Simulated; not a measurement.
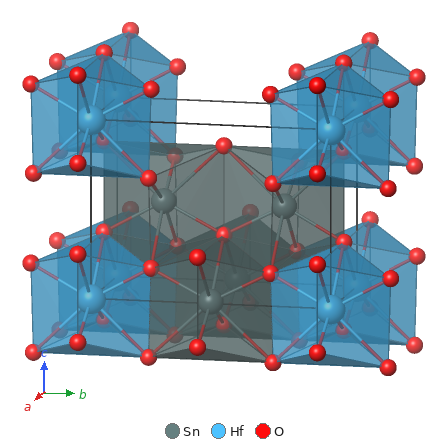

System: HfSn₃O₈, space group Pmm2 (No. 25) (cell built by us, not taken from a database). The picture shows the cell.

Structure:
```xyz
12
Lattice="3.5210 0.0000 0.0000 0.0000 7.2131 0.0000 0.0000 0.0000 5.3579" Properties=species:S:1:pos:R:3 pbc="T T T"
Sn    1.7605    1.7912    2.6568
Hf    0.0000    0.0000   -0.0196
O     1.7605    0.0000    1.6562
O     0.0000    1.8076    0.9787
O     0.0000    1.7330    3.6716
O     1.7605    0.0000    4.3768
Sn    1.7605    5.4218    2.6568
Sn    0.0000    3.6065    0.0570
O     1.7605    3.6065    1.7192
O     0.0000    5.4055    0.9787
O     0.0000    5.4801    3.6716
O     1.7605    3.6065    4.3856
```

Computed with an electronic-structure code: Born effective charges by linear response at the zone centre, in units of the proton charge, Cartesian axes of the given cell; DFT, PBEsol, plane waves, PAW. Level: PBEsol, no spin polarisation.

periodic directions 3; potentials PAW; wave cutoff 420 eV; k mesh 6×4×4.

Describe the result: the mean Born effective charge of each atom. The cases: Sn 1; Hf; O 1; O 2; O 3; O 4; Sn 2; Sn 3; O 5; O 6; O 7; O 8.

The largest in size is that of Hf, 5.16 e, and the charges add up to 0.00 e. O 4 is the most anisotropic: its diagonal components run from −3.85 to −1.81 e.

```csv
atom,mean Born effective charge (e),Born charge xx (e),Born charge zz (e)
Sn 1,4.47,4.432,4.544
Hf,5.16,5.649,4.587
O 1,-2.23,-2.085,-2.181
O 2,-2.39,-1.915,-2.272
O 3,-2.21,-2.456,-2.273
O 4,-2.64,-3.846,-2.266
Sn 2,4.47,4.432,4.544
Sn 3,4.45,4.490,4.410
O 5,-2.26,-1.835,-2.295
O 6,-2.39,-1.915,-2.272
O 7,-2.21,-2.456,-2.273
O 8,-2.22,-2.493,-2.253
```

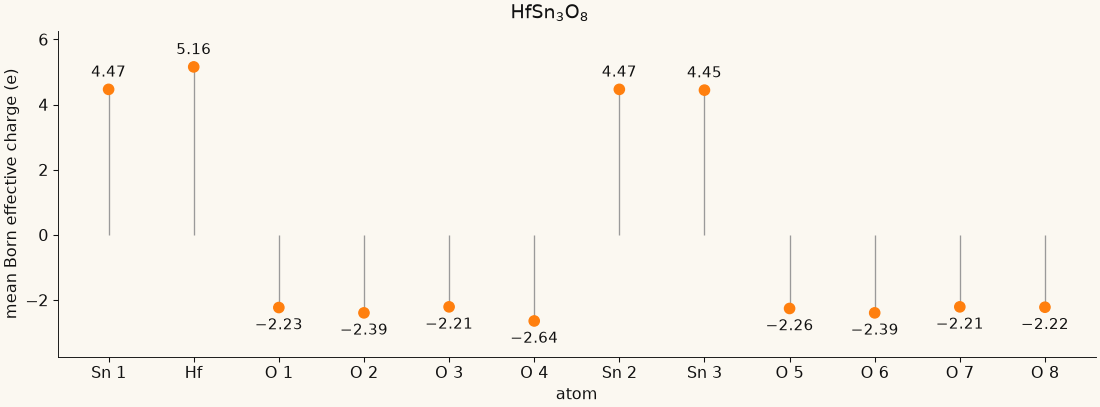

Note: empty bands loosely converged; field response not settled on the k mesh; reference bands not vouched for.

Cost: the PBEsol phonon run behind this took 58 s of wall time on one NVIDIA H100 GPU, with 2 threads of AMD EPYC 7R13 (Zen 3). The host was shared, so the time is rough. The program was a development build.
